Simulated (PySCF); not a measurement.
# AlF5H2···HF: what the fields show

The calculation's input:

```
{"job": {"kind": "inter", "xc": "wB97M-D3(BJ)", "basis": "def2-SVPD", "pairs": false}, "charge": 0, "multiplicity": 1, "parts": [{"atoms": "0-3", "charge": 0, "multiplicity": 1}, {"atoms": "4-5", "charge": 0, "multiplicity": 1}, {"atoms": "6-7", "charge": 0, "multiplicity": 1}, {"atoms": "8-9", "charge": 0, "multiplicity": 1}]}
F     -0.538065    -1.710673    -0.816816
Al     0.413041    -0.405849    -0.411102
F     -0.142903     0.958007     0.434458
F      2.130789    -0.571125    -0.566339
F      0.381264     0.446473    -2.144409
H      1.285085     0.481794    -2.557490
F      2.672528     0.306936    -2.702412
H      2.719654    -0.105542    -1.817589
F      0.588234    -1.025400     1.575216
H      0.251116    -0.211037     1.901362
```

Command:

```sh
OMP_NUM_THREADS=1 python cluster_run.py task.json out
```

Geometry: PBE0-D3(BJ)/def2-SVPD.

Method: wB97M-D3(BJ)/def2-SVPD, SCF density, gas phase (PySCF).

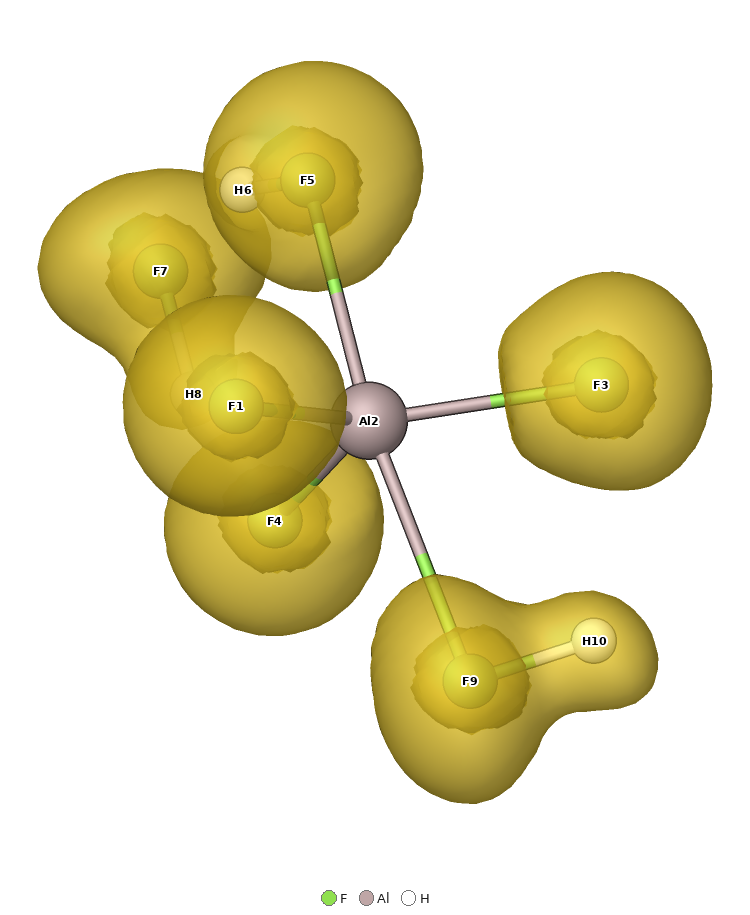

Figure 1. Isosurface of the electron localisation function at 0.75 (yellow), seen at an oblique angle. Only the valence region is drawn (cores and ρ < 0.01 e/Å³ removed).

> What do the ELF domains correspond to?

At this value the surface marks out three regions wrapped around F (the valence shell of each) and three joined regions spread over several atoms (F, H), in which their bonds and any lone pairs are merged. Along the contacts the grid gives the following. F7···H6 (1.41 Å): the ELF dips to about 0.25 between them. Al–F (1.66 Å): the ELF peaks at about 0.85 in the valence shell of F, 0.6 Å from its nucleus, and is about 0.30 at the midpoint.

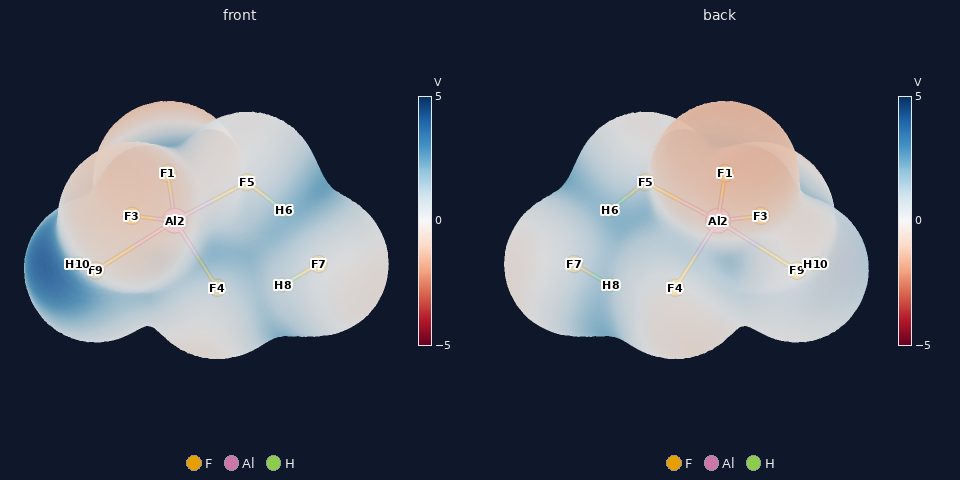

Figure 2. The molecular electrostatic potential painted on the density surface at 0.002 e/bohr³, seen from the front and from behind; red is negative and blue positive.

> Which sites attract a positive test charge, and which a negative one?

A positive charge is drawn to the negative regions and a negative charge to the positive ones. The most negative region (about −1.4 V) lies over F1, the most positive (about +3.9 V) over H10.

> How polar is the complex by this calculation?

Its dipole moment is 1.96 D.

Cost: the PySCF run behind this (10 atoms in its input) took 52 s on one thread of Intel Xeon 6975P-C, with a peak memory of 0.67 GiB. The host was shared with other jobs.
